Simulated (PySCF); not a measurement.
**NMR shielding calculation, with input and output: C₄H₆ClNO**

C₄H₆ClNO, SMILES C=C(CCl)NC=O, computed with GIAO PBE0/pcSseg-1 NMR shielding, non-relativistic, gas phase (PySCF 2.14.0).

The geometry comes from this level: GFN2-xTB. Figures and captions count atoms from 1; the log counts them from 0 in places.

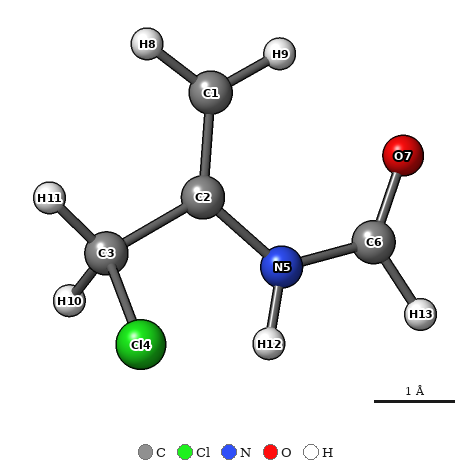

**Figure 1.** The structure as given in the input (ball-and-stick view, seen at a tilt; atoms are numbered from 1 in the order of the input). Bond lengths as drawn: C–C 1.33 to 1.50 Å, C–Cl 1.80 Å, C–H 1.07 to 1.11 Å, C–N 1.36 to 1.40 Å, C–O 1.20 Å and H–N 1.01 Å.

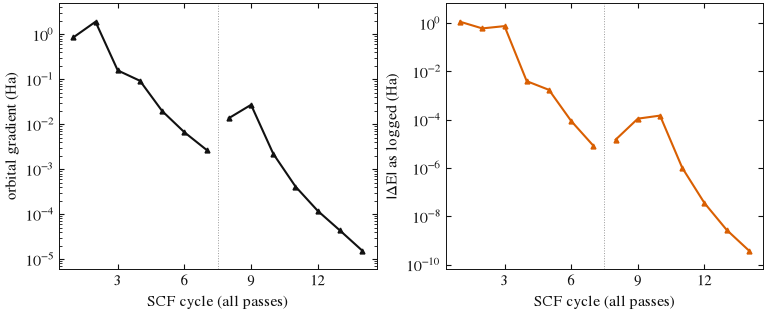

**Figure 2.** Convergence of the self-consistent field: orbital gradient and size of the energy change against the SCF cycle. The dotted line marks the change from a coarse to the final integration grid. The first 7 cycles use a coarse grid, the final grid takes over at cycle 8, and the field converges after 14 cycles in all.

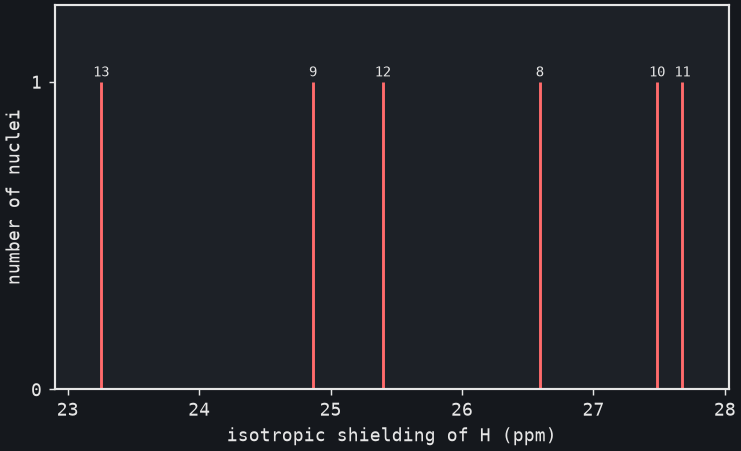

**Figure 3.** Isotropic shieldings of the hydrogen nuclei in this fixed geometry, labelled by atom number; shielding grows to the right, so chemical shift grows to the left. The least shielded is H13 (23.3 ppm), the most shielded H11 (27.7 ppm).

The input that produced these results follows, with the program's output.

### Input
```
{"job": {"xc": "PBE0", "basis": "pcSseg-1", "kind": "nmr", "pop": false}, "charge": 0, "multiplicity": 1}
C     -0.708671     1.406656    -0.037685
C     -0.385714     0.119836     0.019393
C     -1.407780    -0.960580     0.207642
Cl    -1.001108    -1.974411     1.638848
N      0.917764    -0.379526    -0.103087
C      2.043644     0.314093    -0.404222
O      2.125430     1.484551    -0.664933
H     -1.731808     1.719748     0.062133
H      0.033809     2.164778    -0.199115
H     -1.433358    -1.638844    -0.646933
H     -2.396318    -0.541424     0.381715
H      1.013610    -1.359713     0.125679
H      2.926112    -0.354679    -0.397164
```

The first line tells a small driver script what to run in PySCF; the rest is the geometry in Å.

Launched with:
```bash
OMP_NUM_THREADS=1 python <driver script> task.json out
```

### The program's output
```
coarse grid: 11840 points
cycle   1  E = -745.4710676324  dE =  1.138e+00  |g| = 8.530e-01  |ddm| = 3.276e+00
cycle   2  E = -744.8692722640  dE =  6.018e-01  |g| = 1.906e+00  |ddm| = 2.405e+00
cycle   3  E = -745.6187920984  dE = -7.495e-01  |g| = 1.574e-01  |ddm| = 1.856e+00
cycle   4  E = -745.6227273950  dE = -3.935e-03  |g| = 9.247e-02  |ddm| = 1.917e-01
cycle   5  E = -745.6244456840  dE = -1.718e-03  |g| = 1.963e-02  |ddm| = 6.970e-02
cycle   6  E = -745.6245341391  dE = -8.846e-05  |g| = 6.626e-03  |ddm| = 2.123e-02
cycle   7  E = -745.6245424553  dE = -8.316e-06  |g| = 2.676e-03  |ddm| = 6.487e-03
final grid: 111016 points
cycle   8  E = -745.6733125998  dE = -1.479e-05  |g| = 1.362e-02  |ddm| = 2.679e-02
cycle   9  E = -745.6732025325  dE =  1.101e-04  |g| = 2.702e-02  |ddm| = 2.814e-02
cycle  10  E = -745.6733499080  dE = -1.474e-04  |g| = 2.195e-03  |ddm| = 1.988e-02
cycle  11  E = -745.6733509188  dE = -1.011e-06  |g| = 4.105e-04  |ddm| = 1.982e-03
cycle  12  E = -745.6733509539  dE = -3.509e-08  |g| = 1.183e-04  |ddm| = 4.957e-04
cycle  13  E = -745.6733509566  dE = -2.717e-09  |g| = 4.324e-05  |ddm| = 1.173e-04
cycle  14  E = -745.6733509570  dE = -3.797e-10  |g| = 1.544e-05  |ddm| = 4.368e-05
converged SCF energy = -745.6733509570

GIAO shielding tensors (ppm)
atom      isotropic    diamagn.    paramagn.     s11        s22        s33       span
  0 C       77.992     254.357    -176.365    -20.388     91.842    162.523    182.911
  1 C       45.103     255.310    -210.207    -69.057     71.073    133.293    202.350
  2 C      132.452     245.430    -112.978    107.670    136.917    152.768     45.098
  3 Cl     851.279    1146.531    -295.252    660.532    808.681   1084.623    424.091
  4 N      105.255     332.774    -227.519    -24.956    157.021    183.700    208.656
  5 C       26.470     243.752    -217.282    -72.840     61.816     90.434    163.275
  6 O     -122.244     401.039    -523.283   -479.251   -228.295    340.813    820.064
  7 H       26.591      30.929      -4.338     23.705     25.205     30.863      7.158
  8 H       24.866      31.453      -6.587     20.410     25.210     28.977      8.567
  9 H       27.484      28.811      -1.328     22.533     26.613     33.305     10.772
 10 H       27.676      29.086      -1.410     22.089     27.341     33.599     11.509
 11 H       25.397      34.614      -9.217     20.188     25.933     30.069      9.881
 12 H       23.254      25.942      -2.688     18.551     23.992     27.219      8.669
```

### Summary

| quantity | value |
| --- | --- |
| outcome | converged |
| total energy | −745.673351 hartree |
| HOMO | −7.13 eV |
| LUMO | −0.69 eV |
| dipole moment | 2.76 D |
| isotropic shielding, C | 26.5 to 132.5 ppm |
| isotropic shielding, Cl | 851.3 ppm |
| isotropic shielding, N | 105.3 ppm |
| isotropic shielding, O | −122.2 ppm |
| isotropic shielding, H | 23.3 to 27.7 ppm |
| hardware | 1 CPU thread, shared host |
| wall time | 15 s |
| peak memory | 0.76 GiB |

Hardware: one thread of Arm Neoverse V1. The machine was shared with other jobs.
